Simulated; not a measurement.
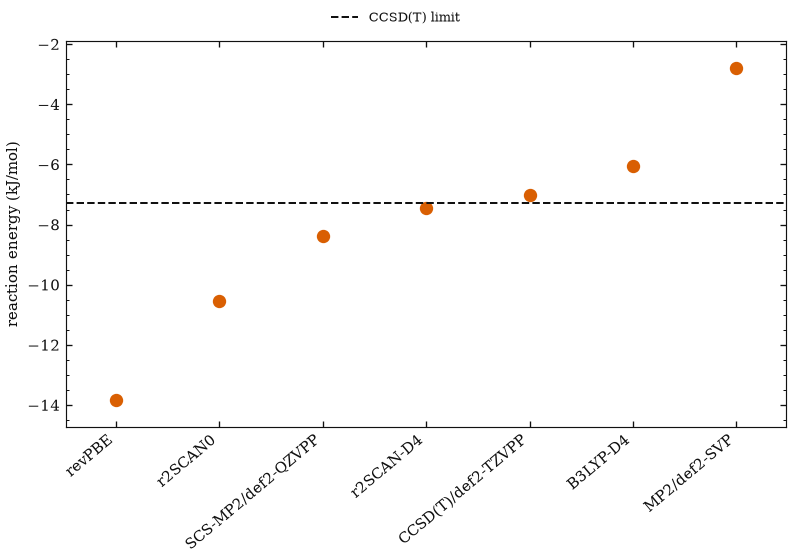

Electronic reaction energy of C₃H₈F₂Si (CC(C)[SiH](F)F) + CH₄ (C) → CH₄F₂Si (C[SiH](F)F) + C₃H₈ (CCC) (SMILES in brackets) at several levels (functionals in def2-TZVPP unless a basis is named), isolated molecules at PBE0-D4 triple-zeta geometries, minima by their frequencies, no zero-point or thermal terms. The line is frozen-core CCSD(T) at the basis limit (MP2 extrapolated from triple and quadruple zeta, plus CCSD(T) less MP2 in a smaller set). No dispersion term is added to revPBE and r2SCAN0. The distance of SCS-MP2/def2-QZVPP, CCSD(T)/def2-TZVPP and MP2/def2-SVP to the limit includes basis error.

Q: What do zero-point energy and temperature add?

A: Zero-point change 3.8 kJ/mol; at 298.15 K and 1 bar the CCSD(T) limit plus thermal terms gives an enthalpy of reaction of −6.2 and a free energy of −12.4 kJ/mol (harmonic PBE0-D4 modes, ideal gas).

Q: What range do the values span, the line included?

A: From −13.8 kJ/mol (revPBE) to −2.8 kJ/mol (MP2/def2-SVP).

Note: one conformer of each flexible molecule.
